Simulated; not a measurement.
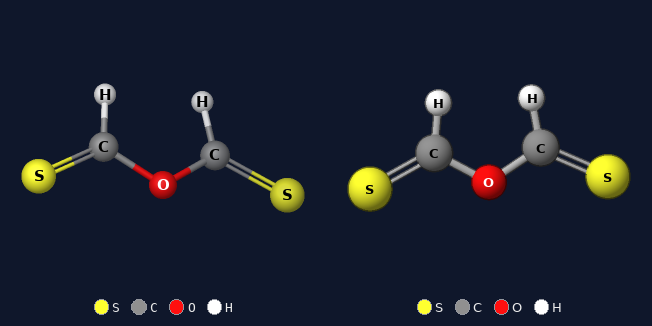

Both panels show the same species.

Computed geometry: PBE0-D4/def2-TZVP optimisation.

Count the atoms of each element.

C₂H₂OS₂, 7 atoms: 2 carbon, 2 hydrogen, 1 oxygen and 2 sulfur.

Give a SMILES string for it.

S=COC=S

Describe its rings.

It has no ring.

The parts below concern this one geometry. Atoms keep their numbers from picture to picture.

## Shape

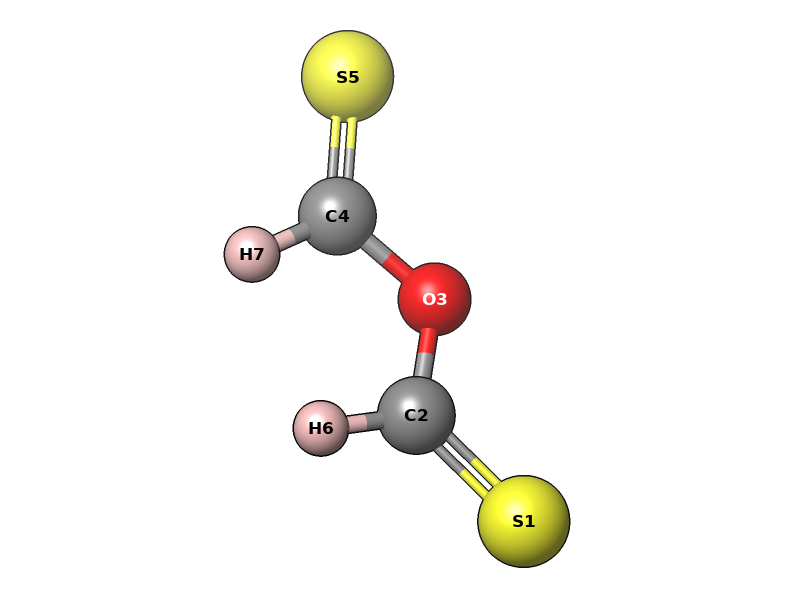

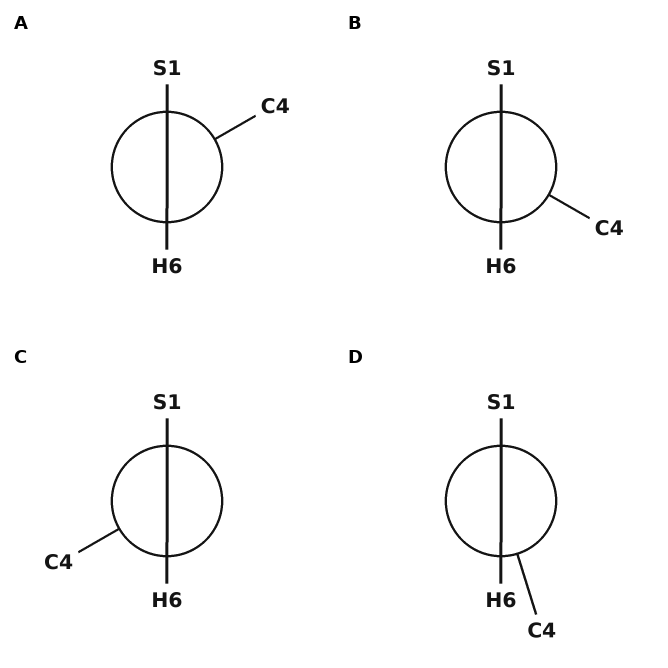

Distant atoms are faded towards the background colour. Bonds that would overlap in a projection are set slightly apart.

Which Newman projection shows the view along C2–O3, with C2 in front?

D. The torsion angle S1–C2–O3–C4 is 180°, antiperiplanar (anti).

## Vibrations

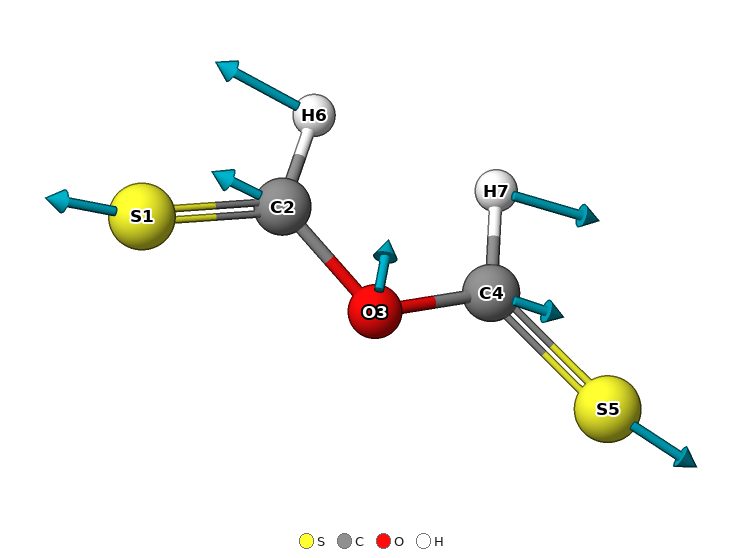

The arrows show one normal mode. Harmonic vibrations computed with RKS PBE0-D4/def2-TZVP at a stationary point of the same level.

Estimate its harmonic wavenumber.

402 cm⁻¹; it is mode 4 of 15 counted from the lowest.

## Dipole moment

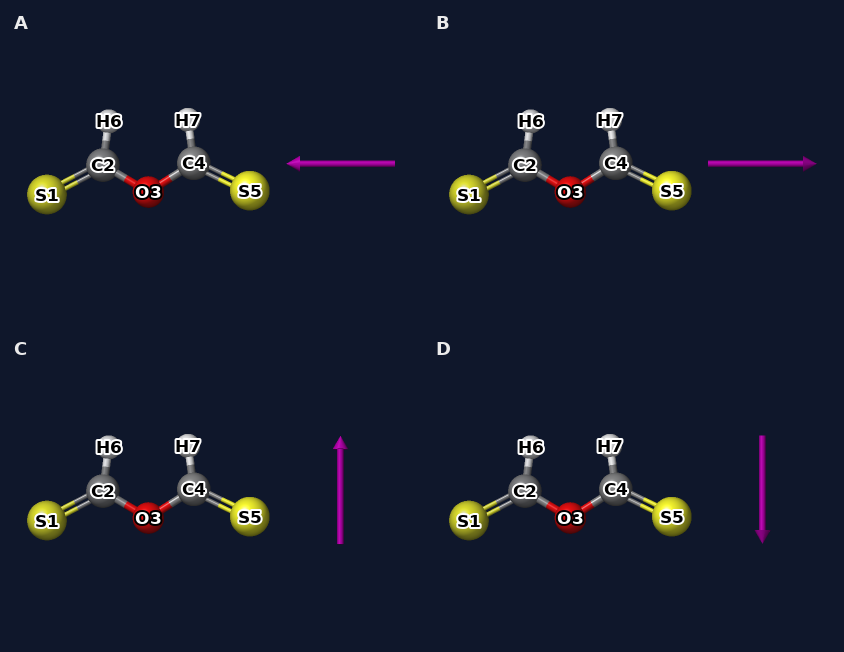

The same molecule four times, each with an arrow. Level of theory: RKS r2SCAN-D4/def2-TZVPP.

Which arrow points along the dipole moment, from the negative to the positive end?

C. The dipole moment is 2.30 D; it points from the side of S1, O3, S5 to the side of H6, H7 (the outermost atoms at the two ends).

## Charges

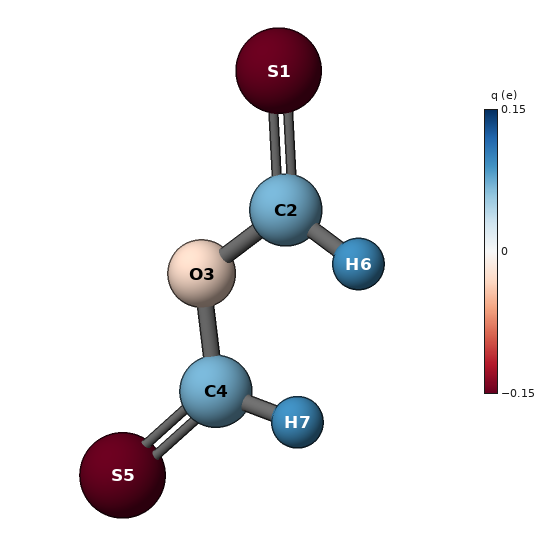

Atoms are coloured by their Mulliken charges. Properties computed with RKS PBE-D4/def2-TZVPP.

Which atom carries the highest charge (most positive or least negative)?

H6, H7 (0.09 e).

And the lowest?

S1, S5 (−0.15 e).

Give the Mulliken charges atom by atom.

| atom | value (e) |
| --- | --- |
| S1 | −0.15 |
| C2 | 0.07 |
| O3 | −0.03 |
| C4 | 0.07 |
| S5 | −0.15 |
| H6 | 0.09 |
| H7 | 0.09 |

Mulliken values depend strongly on the basis set and can even reverse the polarity of a bond.

Wall time of the runs with 7 atoms in the input: PBE-D4/def2-TZVPP single point, 3 s; r2SCAN-D4/def2-TZVPP single point, 4.9 s; PBE0-D4/def2-TZVP relaxation, 29 s; PBE0-D4/def2-TZVP vibrational analysis, 2.4 min. They ran on 2 threads of AMD EPYC 7B13. Launch command: `dft run in.yaml --threads 2 --pin off --events-out ev --progress --plain --max-ram 4352MiB`. Each time covers all that its run computed. The hosts were shared with other jobs. The program was a development build.
